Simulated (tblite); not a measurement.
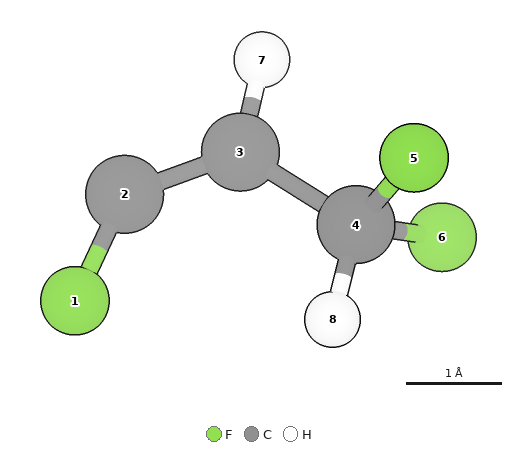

*The input geometry (ball-and-stick view, seen at a tilt; atoms are numbered from 1 in the order of the input).*

## Polarizability calculation, with input and output: C3H2F3

System: C3H2F3, multiplicity 2, SMILES F[C]=CC(F)F.
Method: GFN2-xTB, U-SCC (tblite 0.8.0).

The geometry comes from this level: GFN2-xTB.

### Input (run.py)
```python
import json
import numpy as np
from tblite.interface import Calculator
from tblite.library import ffi
from tblite.interface import symbols_to_numbers

symbols = list(map(str, np.loadtxt("geom.xyz", skiprows=2, usecols=0, dtype=str, ndmin=1)))
numbers = np.array(symbols_to_numbers(symbols))
positions = np.loadtxt("geom.xyz", skiprows=2, usecols=(1, 2, 3), ndmin=2) / 0.52917721

def dipole(field):
    calculator = Calculator("GFN2-xTB", numbers, positions, charge=0, uhf=1)
    calculator.set("verbosity", 0)
    calculator.set("accuracy", 0.01)
    calculator.add("spin-polarization", 1.0)
    calculator.add("electric-field", ffi.new("double[3]", list(field)))
    return calculator.singlepoint()

F = 0.001  # field step, atomic units
res = dipole([0.0, 0.0, 0.0])
alpha = np.array([(dipole(F * v).get('dipole') - dipole(-F * v).get('dipole')) / (2 * F) for v in np.eye(3)])
print(f"E = {res.get('energy'):.8f} Eh")
print("polarizability tensor (bohr^3)")
for row in alpha:
    print("".join(f"{v:12.4f}" for v in row))
w = np.linalg.eigvalsh((alpha + alpha.T) / 2)
print("principal values", np.round(w, 3), " isotropic %.3f" % w.mean())
out = {k: np.asarray(res.get(k)).tolist() for k in ("energy", "gradient", "charges", "dipole", "orbital-energies", "orbital-occupations")}
out.update(symbols=symbols, positions=(positions * 0.529177210903).tolist(), alpha=alpha.tolist())
json.dump(out, open("results.json", "w"))
```

### File geom.xyz
```
8
start geometry
F      0.112980     2.092550     1.152760
C      0.530340     1.585740     0.018220
C      0.408550     0.408040    -0.513430
C     -0.327990    -0.762260     0.125770
F      0.518660    -1.799890     0.301500
F     -1.300370    -1.200970    -0.703470
H      0.838620     0.185810    -1.476420
H     -0.780780    -0.509030     1.095080
```

Hardware: 1 thread of Intel Xeon @ 2.50GHz (Skylake/Cascade Lake), 189 GiB of memory available, shared host.

Launched with:
```bash
python run.py
```

### The program's output
```
E = -21.51623577 Eh
polarizability tensor (bohr^3)
     14.2297      3.5659     -2.6087
      3.5664     32.9467      7.0207
     -2.6087      7.0217     21.2639
principal values [11.665 20.327 36.449]  isotropic 22.813
```

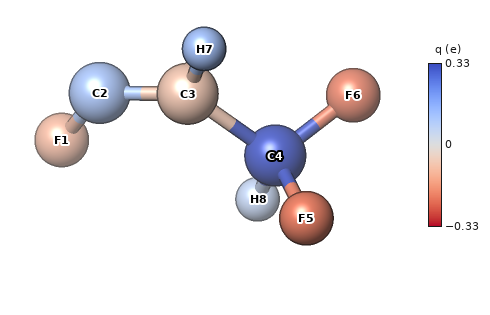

*Mulliken charges, as the colour of each atom (ball-and-stick view, seen at a tilt; atoms are numbered from 1 in the order of the input).*

By element: F −0.21 to −0.12, C −0.08 to +0.32 and H +0.07 to +0.11 e.

### Summary

| quantity | value |
| --- | --- |
| outcome | converged |
| total energy | −21.516236 hartree |
| basis functions | 26 |
| largest force | 0.267 eV/Å |
| dipole moment | 1.42 D |
| peak memory | 0.067 GiB |

Timing: the tblite run behind this (8 atoms in its input) took 0.5 s of wall time on one thread of Intel Xeon at 2.5 GHz (Skylake/Cascade Lake). The machine was shared with other jobs.
